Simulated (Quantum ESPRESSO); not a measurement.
## CaRhO3: parallel and opposed starts

A self-consistent run ends on one state, which hangs on the start. Several orders of CaRhO3 are started in Quantum ESPRESSO and their energies compared.

Program: Quantum ESPRESSO 7.5. Level of theory: LDA; plane waves with GBRV 1.5 LDA potentials, no spin-orbit coupling. Results are calculated unless marked as measured.

## 1. The structure

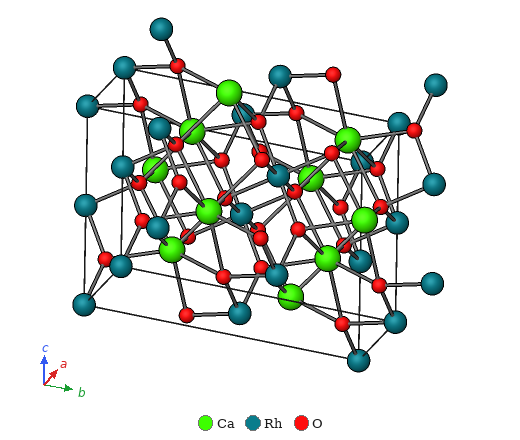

The starting structure, seen from a free direction (calcium green, rhodium blue, oxygen red). 2×1×1 cells are drawn. This picture shows the conventional cell, with its axes. Some periodic images of atoms are drawn too.

The cell comes from Materials Project 2023-11-01, a database of computed structures, and need not be the stable phase.

## 2. Run 1 (ferro ++)

The signs are those of the starting moments on the seeded atoms, the atoms that are given a moment.

Contents of pw.in:

```
&CONTROL
  calculation = 'scf'
  prefix = 'pwscf'
  outdir = './tmp'
  pseudo_dir = './pseudo'
  disk_io = 'nowf'
/
&SYSTEM
  ibrav = 0
  nat = 10
  ntyp = 3
  ecutwfc = 40
  ecutrho = 280
  nbnd = 58
  occupations = 'smearing'
  smearing = 'fd'
  degauss = 0.00367493
  nspin = 2
  starting_magnetization(1) = 0
  starting_magnetization(2) = 0.0667
  starting_magnetization(3) = 0
/
&ELECTRONS
  conv_thr = 2d-08
  electron_maxstep = 150
  mixing_beta = 0.3
/
ATOMIC_SPECIES
Ca     40.0780 ca_lda_v1.uspp.F.UPF
Rh    102.9055 rh_lda_v1.4.uspp.F.UPF
O      15.9990 o_lda_v1.2.uspp.F.UPF
CELL_PARAMETERS angstrom
   1.5565709103   -4.9009609359    0.0000000000
   1.5565709103    4.9009609359    0.0000000000
   0.0000000000    0.0000000000    7.2975860801
ATOMIC_POSITIONS crystal
Ca      0.7498370300    0.2501629700    0.2500000000
Ca      0.2501629700    0.7498370300    0.7500000000
Rh      0.0000000000    0.0000000000    0.5000000000
Rh      0.0000000000    0.0000000000    0.0000000000
O       0.0755089500    0.9244910500    0.2500000000
O       0.9244910500    0.0755089500    0.7500000000
O       0.3734113300    0.6265886700    0.4478044100
O       0.6265886700    0.3734113300    0.5521955900
O       0.3734113300    0.6265886700    0.0521955900
O       0.6265886700    0.3734113300    0.9478044100
K_POINTS automatic
6 6 6 0 0 0
```

Run with:

```bash
$ OMP_NUM_THREADS=1 mpirun -n 4 pw.x -nk 4 -in pw.in > pw.out
```

Output:

```text
Program PWSCF v.7.5 starts

     Message from routine setup:
     using ibrav=0 with symmetry is DISCOURAGED, use correct ibrav instead

     K-points division:     npool     =       4
     Subspace diagonalization in iterative solution of the eigenvalue problem:

     G-vector sticks info
     --------------------
     sticks:   dense  smooth     PW     G-vecs:    dense   smooth      PW
     Sum        1211     691    235                59387    25645    5151

     Using Slab Decomposition

     bravais-lattice index     =            0
     lattice parameter (alat)  =       9.7174  a.u.
     unit-cell volume          =     751.3737 (a.u.)^3
     number of atoms/cell      =           10
     number of atomic types    =            3
     number of electrons       =        86.00
     number of Kohn-Sham states=           58
     kinetic-energy cutoff     =      40.0000  Ry
     charge density cutoff     =     280.0000  Ry
     scf convergence threshold =      2.0E-08
     mixing beta               =       0.3000
     number of iterations used =            8  plain     mixing
     Exchange-correlation= SLA  PZ   NOGX NOGC
                           (   1   1   0   0   0   0   0)

     celldm(1)=   9.717370  celldm(2)=   0.000000  celldm(3)=   0.000000
     celldm(4)=   0.000000  celldm(5)=   0.000000  celldm(6)=   0.000000

     crystal axes: (cart. coord. in units of alat)
               a(1) = (   0.302705  -0.953084   0.000000 )
               a(2) = (   0.302705   0.953084   0.000000 )
               a(3) = (   0.000000   0.000000   1.419153 )

     reciprocal axes: (cart. coord. in units 2 pi/alat)
               b(1) = (  1.651775 -0.524612  0.000000 )
               b(2) = (  1.651775  0.524612 -0.000000 )
               b(3) = ( -0.000000  0.000000  0.704645 )

     PseudoPot. # 1 for Ca read from file:
     ca_lda_v1.uspp.F.UPF
     Pseudo is Ultrasoft + core correction, Zval = 10.0
     Generated by new atomic code, or converted to UPF format
     Using radial grid of  845 points,  6 beta functions with:
                l(1) =   0
                l(2) =   0
                l(3) =   1
                l(4) =   1
                l(5) =   2
                l(6) =   2
     Q(r) pseudized with  8 coefficients,  rinner =    1.500   1.500   1.500
                                                       1.500   1.500

     PseudoPot. # 2 for Rh read from file:
     rh_lda_v1.4.uspp.F.UPF
     Pseudo is Ultrasoft + core correction, Zval = 15.0
     Generated by new atomic code, or converted to UPF format
     Using radial grid of  969 points,  7 beta functions with:
                l(1) =   0
                l(2) =   0
                l(3) =   1
                l(4) =   1
                l(5) =   2
                l(6) =   2
                l(7) =   2
     Q(r) pseudized with  8 coefficients,  rinner =    1.200   1.200   1.200
                                                       1.200   1.200

     PseudoPot. # 3 for O  read from file:
     o_lda_v1.2.uspp.F.UPF
     Pseudo is Ultrasoft + core correction, Zval =  6.0
     Generated by new atomic code, or converted to UPF format
     Using radial grid of  737 points,  5 beta functions with:
                l(1) =   0
                l(2) =   0
                l(3) =   1
                l(4) =   1
                l(5) =   2
     Q(r) pseudized with  8 coefficients,  rinner =    0.900   0.900   0.900
                                                       0.900   0.900

     atomic species   valence    mass     pseudopotential
     Ca               10.00    40.07800     Ca( 1.00)
     Rh               15.00   102.90550     Rh( 1.00)
     O                 6.00    15.99900     O ( 1.00)

     Starting magnetic structure
     atomic species   magnetization
     Ca              0.000
     Rh              0.067
     O               0.000

      8 Sym. Ops., with inversion, found ( 4 have fractional translation)

   Cartesian axes

     site n.     atom                  positions (alat units)
         1        Ca     tau(   1) = (   0.3027046  -0.4762316   0.3547884  )
         2        Ca     tau(   2) = (   0.3027046   0.4762316   1.0643651  )
         3        Rh     tau(   3) = (   0.0000000   0.0000000   0.7095767  )
         4        Rh     tau(   4) = (   0.0000000   0.0000000   0.0000000  )
         5        O      tau(   5) = (   0.3027046   0.8091516   0.3547884  )
         6        O      tau(   6) = (   0.3027046  -0.8091516   1.0643651  )
         7        O      tau(   7) = (   0.3027046   0.2412994   0.6355032  )
         8        O      tau(   8) = (   0.3027046  -0.2412994   0.7836503  )
         9        O      tau(   9) = (   0.3027046   0.2412994   0.0740736  )
        10        O      tau(  10) = (   0.3027046  -0.2412994   1.3450799  )

     number of k points=    52  Fermi-Dirac smearing, width (Ry)=  0.0037
                       cart. coord. in units 2pi/alat
        k(    1) = (   0.0000000   0.0000000   0.0000000), wk =   0.0046296
        k(    2) = (   0.0000000   0.0000000   0.1174409), wk =   0.0092593
        k(    3) = (   0.0000000   0.0000000   0.2348818), wk =   0.0092593
        k(    4) = (   0.0000000   0.0000000  -0.3523227), wk =   0.0046296
        k(    5) = (   0.2752959   0.0874354   0.0000000), wk =   0.0185185
        [... 47 further k-points ...]

     Dense  grid:    59387 G-vectors     FFT dimensions: (  54,  54,  80)

     Smooth grid:    25645 G-vectors     FFT dimensions: (  40,  40,  60)

     Check: negative core charge=   -0.000002
     Generating pointlists ...
     new r_m :   0.1854 (alat units)  1.8018 (a.u.) for type    1
     new r_m :   0.1579 (alat units)  1.5347 (a.u.) for type    2
     new r_m :   0.1579 (alat units)  1.5347 (a.u.) for type    3

     Initial potential from superposition of free atoms

     starting charge      84.9904, renormalised to      86.0000

     negative rho (up, down):  5.659E-02 4.945E-02
     Starting wfcs are   68 randomized atomic wfcs

     Self-consistent Calculation

     iteration #  1     ecut=    40.00 Ry     beta= 0.30
     Davidson diagonalization with overlap
     ethr =  1.00E-02,  avg # of iterations =  2.0

     negative rho (up, down):  5.740E-02 5.399E-02

     total energy              =    -685.55360960 Ry
     estimated scf accuracy    <       4.42685114 Ry

     total magnetization       =     1.55 Bohr mag/cell
     absolute magnetization    =     1.60 Bohr mag/cell

     iteration #  2     ecut=    40.00 Ry     beta= 0.30
     Davidson diagonalization with overlap
     ethr =  5.15E-03,  avg # of iterations =  2.0

     negative rho (up, down):  5.691E-02 5.453E-02

     total energy              =    -686.45912394 Ry
     estimated scf accuracy    <       1.35008269 Ry

     total magnetization       =     1.01 Bohr mag/cell
     absolute magnetization    =     1.06 Bohr mag/cell

     iteration #  3     ecut=    40.00 Ry     beta= 0.30
     Davidson diagonalization with overlap
     ethr =  1.57E-03,  avg # of iterations =  2.0

     negative rho (up, down):  5.697E-02 5.569E-02

     total energy              =    -686.68077428 Ry
     estimated scf accuracy    <       0.11851486 Ry

     total magnetization       =     1.04 Bohr mag/cell
     absolute magnetization    =     1.09 Bohr mag/cell

     [... further iterations left out ...]

     iteration # 50     ecut=    40.00 Ry     beta= 0.30
     Davidson diagonalization with overlap
     ethr =  2.61E-10,  avg # of iterations =  2.4

     negative rho (up, down):  5.828E-02 5.834E-02

     total energy              =    -686.68409105 Ry
     estimated scf accuracy    <       0.00000012 Ry

     total magnetization       =     0.02 Bohr mag/cell
     absolute magnetization    =     0.02 Bohr mag/cell

     iteration # 51     ecut=    40.00 Ry     beta= 0.30
     Davidson diagonalization with overlap
     ethr =  1.37E-10,  avg # of iterations =  1.3

     negative rho (up, down):  5.828E-02 5.833E-02

     total energy              =    -686.68409097 Ry
     estimated scf accuracy    <       0.00000010 Ry

     total magnetization       =     0.03 Bohr mag/cell
     absolute magnetization    =     0.03 Bohr mag/cell

     iteration # 52     ecut=    40.00 Ry     beta= 0.30
     Davidson diagonalization with overlap
     ethr =  1.11E-10,  avg # of iterations =  1.7

     negative rho (up, down):  5.828E-02 5.833E-02

     total energy              =    -686.68409109 Ry
     estimated scf accuracy    <       0.00000002 Ry

     total magnetization       =     0.02 Bohr mag/cell
     absolute magnetization    =     0.02 Bohr mag/cell

     iteration # 53     ecut=    40.00 Ry     beta= 0.30
     Davidson diagonalization with overlap
     ethr =  2.79E-11,  avg # of iterations =  1.0

     negative rho (up, down):  5.828E-02 5.833E-02

     Magnetic moment per site  (integrated on atomic sphere of radius R)
     atom   1 (R=0.185)  charge=  7.5609  magn=  0.0000
     atom   2 (R=0.185)  charge=  7.5609  magn=  0.0000
     atom   3 (R=0.158)  charge= 10.4766  magn=  0.0047
     atom   4 (R=0.158)  charge= 10.4766  magn=  0.0047
     atom   5 (R=0.158)  charge=  5.3878  magn=  0.0011
     atom   6 (R=0.158)  charge=  5.3878  magn=  0.0011
     atom   7 (R=0.158)  charge=  5.3476  magn=  0.0014
     atom   8 (R=0.158)  charge=  5.3476  magn=  0.0014
     atom   9 (R=0.158)  charge=  5.3476  magn=  0.0014
     atom  10 (R=0.158)  charge=  5.3476  magn=  0.0014

     End of self-consistent calculation

     Number of k-points >= 100: set verbosity='high' to print the bands.

     the Fermi energy is    11.0751 ev

!    total energy              =    -686.68409109 Ry
     estimated scf accuracy    <          6.7E-09 Ry
     smearing contrib. (-TS)   =      -0.00519304 Ry
     internal energy E=F+TS    =    -686.67889805 Ry

     The total energy is F=E-TS. E is the sum of the following terms:
     one-electron contribution =    -183.31357513 Ry
     hartree contribution      =     145.21412669 Ry
     xc contribution           =    -126.12598816 Ry
     ewald contribution        =    -522.45346145 Ry

     total magnetization       =     0.02 Bohr mag/cell
     absolute magnetization    =     0.02 Bohr mag/cell

     convergence has been achieved in  53 iterations

=------------------------------------------------------------------------------=
   JOB DONE.
=------------------------------------------------------------------------------=
```

Wall time 8.6 min (4 MPI ranks of AMD EPYC 7R32 (Zen 2), shared host); peak memory 1.1 GiB; 34 min of CPU time.

Spin moment in the atom's sphere by atom:

| atom | spin moment in the atom's sphere (μB) |
| --- | --- |
| Ca1 | 0.0000 |
| Ca2 | 0.0000 |
| Rh3 | 0.0047 |
| Rh4 | 0.0047 |
| O5 | 0.0011 |
| O6 | 0.0011 |
| O7 | 0.0014 |
| O8 | 0.0014 |
| O9 | 0.0014 |
| O10 | 0.0014 |

Read from the output:

| Property | Result |
| --- | --- |
| smearing term TS | 0.07065 eV |
| magnetization | 0.02 μB |
| absolute magnetization | 0.021 μB |
| final state | non-magnetic |

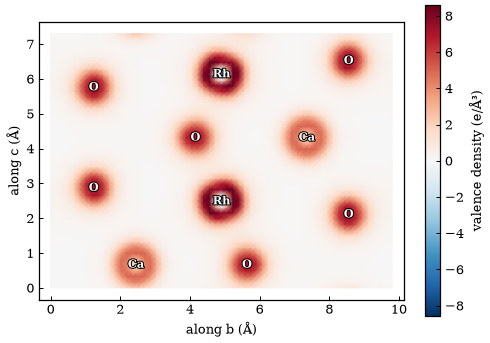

Valence density in the bc plane of the conventional cell at fractional x = 0.500, with atoms of Ca and Rh and O within 0.2 Å of it. It is the smooth field of the valence electrons, not physical close to the nuclei. The map starts off the cell's origin, so that atoms lie inside it.

(Part 1 of 2 ends here.)

[Logs and program files are shortened in this print: banners, set-up blocks, solver, clock and traceback lines can be left out without a mark of their own.]

[Logs are printed without paths, hosts, clocks, repeated set-up lines and the standing remarks that a program may print on its own settings, such as how far it seeks lower states.]

[Hosts, paths, dates, database ids (printed as entryN), source tags and the programs' standing remarks are cut or masked in the printed files.]

[Where a cell is said to come from a database of computed structures, the database is the Materials Project.]
